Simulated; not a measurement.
**Single-point calculation of CH₂AlN (charge −1)**

System: CH₂AlN (AlH2(CN)), charge −1, multiplicity 2.
Method: CCSDT(Q)/STO-3G, UHF.

The geometry is that of the parent species in another charge or spin state. The geometry comes from this level: GFN2-xTB.

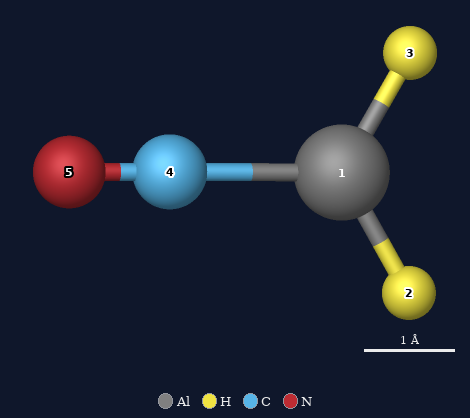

Figure 1. The structure as given in the input (ball-and-stick view, seen at a tilt; atoms are numbered from 1 in the order of the input). Sticks mark near contacts.

The input
```yaml
crystal:
  periodic: [false, false, false]
  atoms:
    - symbol: Al
      position_ang: [0.353320, 0.616070, 0.007940]
    - symbol: H
      position_ang: [1.897570, 0.618400, 0.058740]
    - symbol: H
      position_ang: [-0.410240, 1.959830, -0.023840]
    - symbol: C
      position_ang: [-0.634730, -1.095760, -0.014750]
    - symbol: N
      position_ang: [-1.205910, -2.098530, -0.028080]
basis:
  gaussian: {orbitals: STO-3G}
total_charge: -1
magnetization: {spin_polarized: true, initial_magnetization: 1}
correlation: {method: ccsdt_q, frozen_orbitals: {Al: 5, C: 1, H: 0, "N": 1}}
accuracy: high
scf: {omitted_lower_state_checks: [cluster_reference, increment]}
```

Machine: 1 thread of Arm Neoverse V1, 24 GiB of memory available, shared host.

Run as:
```bash
dft run run.yaml --threads 1 --pin off --max-ram 2610MiB --events-out events.jsonl --progress --plain --runs-dir runs
```

Log
```
Functional definition: HF
  name "HF"
  exchange = exact_x
  correlation = 0
these checks for a lower state are left out or cut short: cluster_reference, increment
373 factors; integrals over basis functions are off by at most 2.4e-9 eV
mean field evaluation 1: about -9006.5679 eV, gradient 1.7e1 eV
mean field evaluation 2: about -9006.5847 eV, gradient 1.7e1 eV
mean field evaluation 4: about -9008.9052 eV, gradient 2.6e0 eV
mean field evaluation 8: about -9009.1611 eV, gradient 2.9e-1 eV
mean field evaluation 16: about -9009.1733 eV, gradient 7.4e-7 eV
mean field -9009.17326922 eV, -331.0810110070 hartree, gradient 1.5e-8 eV, S^2 0.854293; 0 other end points of the search recorded, 0 dependent functions left out
7 core orbitals not correlated: weight in the atoms' cores, before any rotation towards them, 0.999 or more for the frozen orbitals, at most 0.000 for the correlated occupied ones
reference -9009.17326922 eV, -331.0810110070 hartree; 8, 7 occupied and 6, 7 virtual orbitals, 373 factors
second order -4.27955906 eV of doubles, -0.00000000 eV of singles
cycle   1  -4.51298465 eV  change   -2.3e-1 eV  update   9.1e-2
cycle   2  -4.85777783 eV  change   -3.4e-1 eV  update   4.6e-2
cycle   3  -5.07648426 eV  change   -2.2e-1 eV  update   2.7e-2
cycle   4  -5.09551249 eV  change   -1.9e-2 eV  update   9.7e-3
cycle   5  -5.09700753 eV  change   -1.5e-3 eV  update   3.8e-3
cycle   6  -5.09624427 eV  change    7.6e-4 eV  update   1.6e-3
cycle   7  -5.09532454 eV  change    9.2e-4 eV  update   7.3e-4
cycle   8  -5.09518356 eV  change    1.4e-4 eV  update   3.3e-4
cycle   9  -5.09525638 eV  change   -7.3e-5 eV  update   1.8e-4
cycle  10  -5.09531539 eV  change   -5.9e-5 eV  update   8.8e-5
cycle  11  -5.09533109 eV  change   -1.6e-5 eV  update   4.4e-5
cycle  12  -5.09534507 eV  change   -1.4e-5 eV  update   2.1e-5
cycle  13  -5.09535764 eV  change   -1.3e-5 eV  update   9.5e-6
cycle  14  -5.09536387 eV  change   -6.2e-6 eV  update   4.1e-6
cycle  15  -5.09536723 eV  change   -3.4e-6 eV  update   1.8e-6
cycle  16  -5.09536653 eV  change    7.0e-7 eV  update   7.7e-7
cycle  17  -5.09536596 eV  change    5.7e-7 eV  update   3.7e-7
cycle  18  -5.09536537 eV  change    5.9e-7 eV  update   1.9e-7
cycle  19  -5.09536513 eV  change    2.4e-7 eV  update   9.2e-8
cycle  20  -5.09536506 eV  change    7.3e-8 eV  update   4.6e-8
cycle  21  -5.09536507 eV  change   -1.3e-8 eV  update   2.7e-8
cycle  22  -5.09536390 eV  change    1.2e-6 eV  update   1.4e-7
cycle  23  -5.09536372 eV  change    1.7e-7 eV  update   5.4e-8
cycle  24  -5.09536359 eV  change    1.3e-7 eV  update   2.5e-8
cycle  25  -5.09536356 eV  change    2.8e-8 eV  update   1.2e-8
cycle  26  -5.09536356 eV  change    8.1e-9 eV  update   5.9e-9
cycle  27  -5.09536356 eV  change    1.2e-9 eV  update   3.2e-9
cycle  28  -5.09536356 eV  change  -6.8e-11 eV  update   1.3e-9
perturbative correction -0.03648093 eV, -0.0013406493 hartree
Total energy: -9014.30511370 eV, -331.2696028132 hartree
Checks for a lower state left out: cluster_reference, increment
```

Key numbers

| quantity | value |
| --- | --- |
| outcome | converged |
| total energy | −331.269603 hartree |
| SCF energy | −331.081011 hartree |
| MP2 energy | −331.238282 hartree |
| correlation energy | −0.188592 hartree |
| basis functions | 21 |
| T1 diagnostic | 0.028 |
| ⟨S²⟩ | 0.854 |
| SCF solution under orbital rotations | stable |
| wall time | 1.7 s |
| peak memory | 0.11 GiB |

⟨S²⟩ is 0.85 against 0.75 for a pure state: the solution is spin-contaminated.
